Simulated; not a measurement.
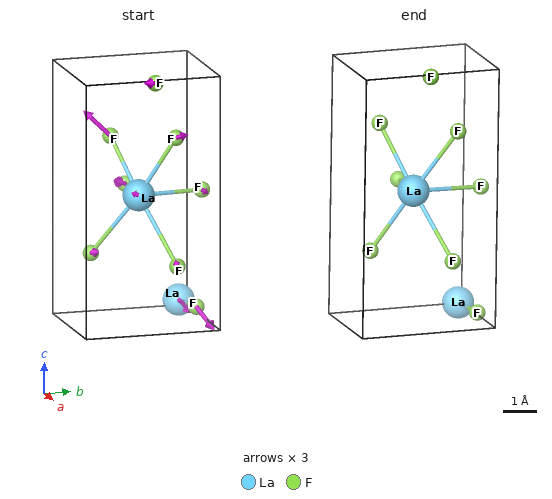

The structure of solid LaF$_{4}$ (a generated structure, set up in P1) (coarse preliminary run) before (left) and after (right) a relaxation, at one scale. The purple arrows give the displacements (the part carried along by the change of the cell is left out), 3 times their true length.

A ball-and-stick model of the cell of the calculation, seen slightly off an axis.

Method: DFT PBE, scalar-relativistic, plane waves, PAW. (plane-wave cutoff 420 eV; k-point mesh 6 × 6 × 4; occupations gaussian; smearing width 0.2 eV; no spin polarisation; cell and atoms relaxed; force threshold 0.025 eV/Å; at most 60 steps)

**What changed between the two?**

The run was cut off at its time limit before the relaxation converged, so the last structure is only a point on the way. An F atom moves most relative to the cell: 0.38 Å along [−1 −2 1]. Largest moves by element: F 0.38 Å, La 0.25 Å. Cell: a 4.839 → 4.846 Å (+0.1 %), b 4.846 → 4.798 Å (−1.0 %), c 7.846 → 8.000 Å (+2.0 %), α 91.9° → 90.5°, β 90.0° → 89.5°. Volume +1.1 %. Among the contacts that change: F–La 3.178 → 2.591 Å, F–La 2.894 → 2.526 Å, F–La 2.018 → 2.315 Å, F–La 1.986 → 2.281 Å. Bond angles that change, for instance: La–F–La 166.0° → 173.0°, La–F–La 164.6° → 170.0°, La–F–La 172.3° → 177.6°. The space group stays P1 (No. 1). The energy falls by 269 meV per atom in 2 geometry steps. Largest force component: 5.8 eV/Å at the start, 1.1 eV/Å at the end. The pressure goes from 12.94 to 1.48 GPa.

The PBE cell relaxation behind this (10 atoms in its input) was stopped at its time limit after 5.3 min of wall time on one thread of Arm Neoverse V2, with a peak memory of 0.7 GiB. The command was `dft run input.yaml --threads 1 --pin off --max-ram 2560MiB --backend cpu --events-out ev --progress --plain --runs-dir out`. The host was shared, so the time is rough. The program was a development build.
